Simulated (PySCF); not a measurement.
C3H11BN2Si (SMILES BN1C[C@H](C)N[SiH2]1)

Input

```
{"job": {"kind": "uv", "xc": "CAM-B3LYP", "basis": "def2-SVPD", "nstates": 8, "ntriplets": 3}, "charge": 0, "multiplicity": 1}
B      2.523132    -0.809102     0.329322
N      1.346378    -0.194699    -0.073360
C      0.094634    -0.921215    -0.205603
C     -1.069889     0.060029    -0.041458
C     -2.333570    -0.429066    -0.739622
N     -0.589808     1.296257    -0.628724
Si     1.111153     1.476580    -0.535171
H      3.498698    -0.162878     0.374164
H      2.521378    -1.946405     0.621913
H      0.041589    -1.364545    -1.207022
H      0.041686    -1.727248     0.528190
H     -1.284626     0.196034     1.031351
H     -2.620790    -1.404218    -0.354315
H     -3.154383     0.265173    -0.572519
H     -2.157362    -0.509154    -1.809570
H     -1.260317     2.044902    -0.645042
H      1.643413     1.784211    -1.863829
H      1.639926     2.351663     0.514880
```

Launched as:

```sh
OMP_NUM_THREADS=1 python probes_run.py task.json out
```

Geometry: GFN2-xTB.

The calculation used CAM-B3LYP/def2-SVPD, SCF density, gas phase (PySCF).

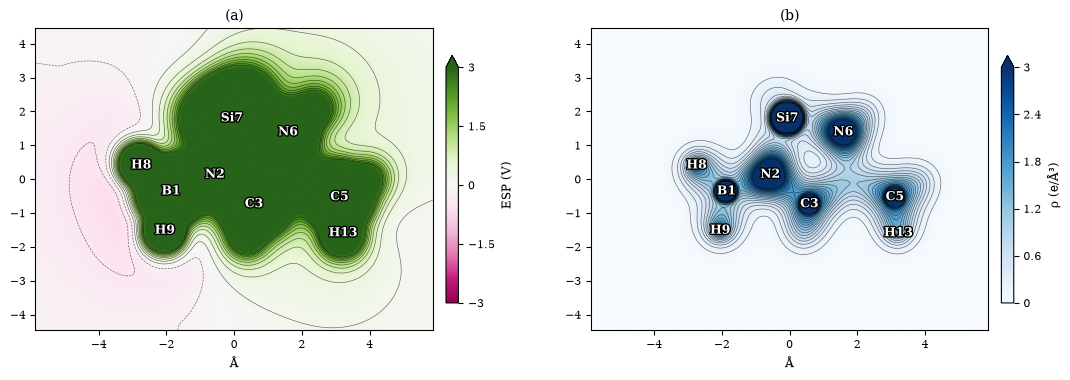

Figure 1. (a) electrostatic potential; (b) electron density on the plane of atoms N2, B1 and H8.

Question: What does the map show?

Answer:
- Atoms in the plane: B, N, C, Si and H.
- B–N (1.39 Å): ρ at the midpoint is about 2 e/Å³.
- C–N (1.45 Å): ρ at the midpoint is about 1.9 e/Å³.
- Si–N (1.71 Å): the density is about 1.1 e/Å³ at the midpoint.
- C–H (1.09 Å): ρ is about 1.9 e/Å³ halfway.
- B–H (1.17 Å): ρ at the midpoint is about 1.2 e/Å³.
- In this plane, outside the dense part of the molecule, the potential is most negative (−0.6 V) near H9.

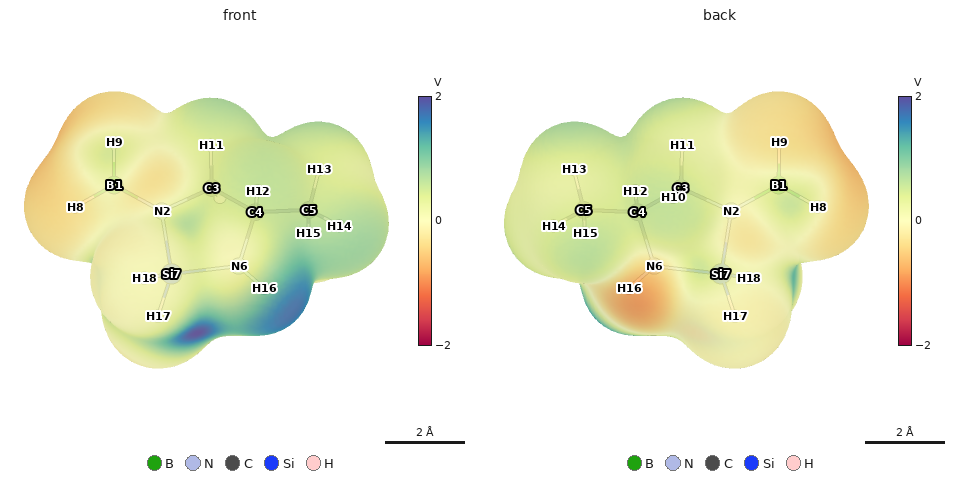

Figure 2. The molecular electrostatic potential painted on the density surface at 0.002 e/bohr³, seen from the front and from behind; red is negative and blue positive.

Question: Where is the surface potential most negative and most positive?

Answer: The most negative region (about −0.9 V, or −21 kcal/mol for a unit charge) lies over N6, the most positive (about +1.8 V, or +42 kcal/mol for a unit charge) over Si7 and H16.

Question: What dipole moment does the calculation give?

Answer: Its dipole moment is 2.44 D.

Timing: the TDDFT CAM-B3LYP/def2-SVPD run behind this (18 atoms in its input) took 1.8 min of wall time on one thread of Arm Neoverse N1, with a peak memory of 1 GiB. The host was shared, so the time is rough.
